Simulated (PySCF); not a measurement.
```yaml
atoms:
  - { symbol: Si, position_ang: [2.3451, 0.0354, -0.0054] }
  - { symbol: C, position_ang: [0.7044, 0.1534, -0.9641] }
  - { symbol: C, position_ang: [-0.2148, 1.2563, -0.3973] }
  - { symbol: C, position_ang: [-0.7567, 0.8726, 0.9379] }
  - { symbol: C, position_ang: [-1.5307, -0.1997, 1.0568] }
  - { symbol: C, position_ang: [-1.8862, -1.0164, -0.1295] }
  - { symbol: As, position_ang: [-0.2221, -1.6117, -1.0700] }
  - { symbol: H, position_ang: [2.0717, -0.2904, 1.3971] }
  - { symbol: H, position_ang: [3.1769, -1.0074, -0.6192] }
  - { symbol: H, position_ang: [3.0287, 1.3326, -0.0893] }
  - { symbol: H, position_ang: [0.9401, 0.4305, -2.0012] }
  - { symbol: H, position_ang: [-1.0483, 1.4108, -1.0959] }
  - { symbol: H, position_ang: [0.3391, 2.1961, -0.3333] }
  - { symbol: H, position_ang: [-0.4803, 1.4669, 1.7962] }
  - { symbol: H, position_ang: [-1.8973, -0.5190, 2.0234] }
  - { symbol: H, position_ang: [-2.4871, -1.8879, 0.1393] }
  - { symbol: H, position_ang: [-2.4545, -0.4256, -0.8582] }
  - { symbol: H, position_ang: [0.3634, -2.1904, 0.2012] }
```

Geometry: GFN2-xTB.

The calculation used CAM-B3LYP/def2-SVPD, SCF density, gas phase (PySCF).

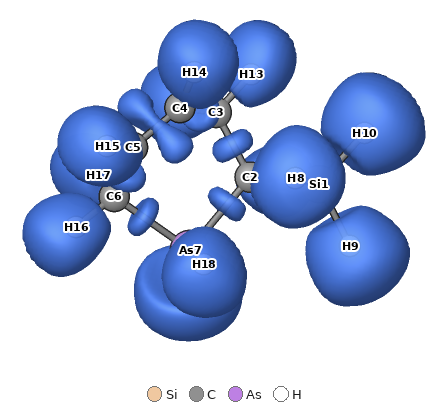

C$_{5}$H$_{11}$AsSi. Isosurface of the ELF at 0.8 (blue), seen across its widest extent. Only the valence region is drawn (cores and ρ < 0.01 e/Å³ removed).

Identify the bonds, lone pairs and shells in this picture.

The surface consists of two regions between bonded As–C atoms (shared pairs), four regions between bonded C–C atoms (shared pairs), one region between bonded C–Si atoms (shared pairs), eleven regions around hydrogen nuclei and one lobe on As, pointing away from the bonds (lone pairs). Profiles from the grid: C–C (1.33 Å): the ELF peaks at about 0.95 between the atoms; a short, multiple covalent bond. C–Si (1.90 Å): the ELF peaks at about 0.95 between the atoms, as expected for a shared electron pair.

Time and hardware: the TDDFT CAM-B3LYP/def2-SVPD run behind this (18 atoms in its input) took 2.7 min on one thread of Arm Neoverse N1, with a peak memory of 1.2 GiB. The host was shared with other jobs, which can slow a run.
